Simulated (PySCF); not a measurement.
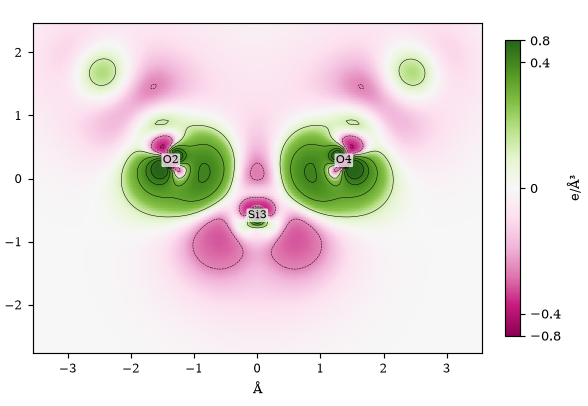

C2H8O2Si, SMILES `CO[SiH2]OC`. Deformation density (molecule less spherical, spin-averaged free atoms) in the plane of O2, Si3 and O4; colour scale in e/Å³, logarithmic beyond ±0.1; green: gain, pink: loss.

Method: PBE0/def2-TZVP; geometry: GFN2-xTB; program: PySCF. No frequency check shows the geometry to be a minimum.

Cartesian coordinates (Å):

```
C1       2.0232   -0.8907    0.2109
O2       1.2817    0.0665   -0.4866
Si3     -0.0001    0.9392   -0.0001
O4      -1.2817    0.0663    0.4868
C5      -2.0231   -0.8908   -0.2110
H6       1.3740   -1.5972    0.7342
H7       2.6734   -0.4069    0.9439
H8       2.6385   -1.4330   -0.5089
H9      -0.1932    1.6765   -1.2379
H10      0.1932    1.6761    1.2386
H11     -1.3739   -1.5971   -0.7346
H12     -2.6383   -1.4333    0.5087
H13     -2.6733   -0.4068   -0.9439
```

Describe the bonding that the map shows.

Si3–O4 and O2–Si3: +0.11 e/Å³ at the bond critical point (bond length 1.62 Å, Mayer order 1.2); up to 0.6 Å beside the axis the gain reaches +0.42 e/Å³. In all, 3.1 electrons gather in the regions of gain relative to the promolecule. A small or negative value marks a very polar bond, one between electron-rich atoms, whose free-atom densities already overlap strongly, a long bond to a heavier atom, or a closed-shell contact such as a hydrogen bond.

Where do the Hirshfeld charges lie?

The highest Hirshfeld charge is on Si3 (+0.43 e), the lowest on O2 and O4 (−0.23 e).

Time and hardware: the PySCF run behind this (13 atoms in its input) took 20 s (wall time) on one thread of Intel Xeon 6975P-C (Granite Rapids). The host was shared with other jobs.
